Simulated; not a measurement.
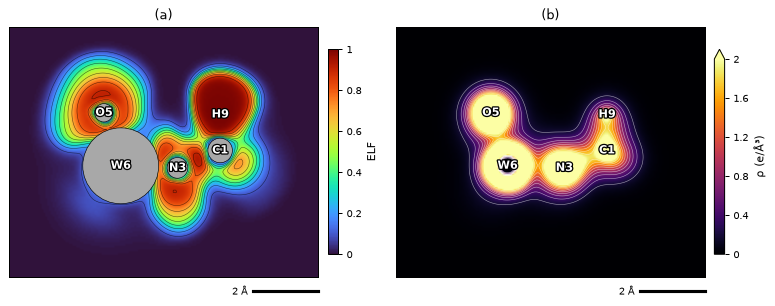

CH₅ClN₂OW. (a) electron localisation function; (b) electron density on the plane of atoms N3, W6 and O5. Grey discs cover the atomic cores in the ELF map.

Geometry: PBE0-D4/def2-SVP; core potentials replace the inner electrons of W.

Theory: isolated molecule in a Gaussian basis; Kohn-Sham density functional theory, functional PBE0.

```xyz
11

C    -0.4944   -0.9875    1.7477
Cl   -1.3328    2.8325   -0.5300
N    -0.4463   -0.1492    0.6059
N     0.5232    0.2338   -2.1195
O     1.6885    1.6610    0.2197
W     0.2024    1.1064   -0.4174
H    -1.3965   -0.7684    2.3442
H    -0.5532   -2.0458    1.4404
H     0.3913   -0.8628    2.3953
H     1.2383    0.5594   -2.7663
H     0.1843   -0.6841   -2.3894
```

> What do the fields say about this system?

The plane passes through C, N, O, W and H nuclei. C–N (1.42 Å): ρ at the midpoint is about 2 e/Å³; the ELF peaks at about 0.95 between the atoms (a covalent bond). W–O (1.71 Å): ρ is about 1.8 e/Å³ halfway; the ELF peaks at about 0.80 in the valence shell of O, 0.5 Å from its nucleus, and drops to about 0.35 between the two atoms. W–N (1.74 Å): ρ at the midpoint is about 1.6 e/Å³; the ELF peaks at about 0.75 in the valence shell of N, 0.5 Å from its nucleus, and drops to about 0.35 between the two atoms. C–H (1.10 Å): ρ is about 1.9 e/Å³ halfway; the ELF climbs to about 1 towards the hydrogen, as it does in any bond to H: an ordinary covalent bond to hydrogen.

The run behind this (11 atoms in its input) took 9.3 s of wall time on 2 threads of Arm Neoverse V1. The command was `dft run input.yaml --threads 2 --pin off --max-ram 6090MiB --events-out events.jsonl --progress --plain --runs-dir runs`. The host was shared with other jobs. The program was a development build.
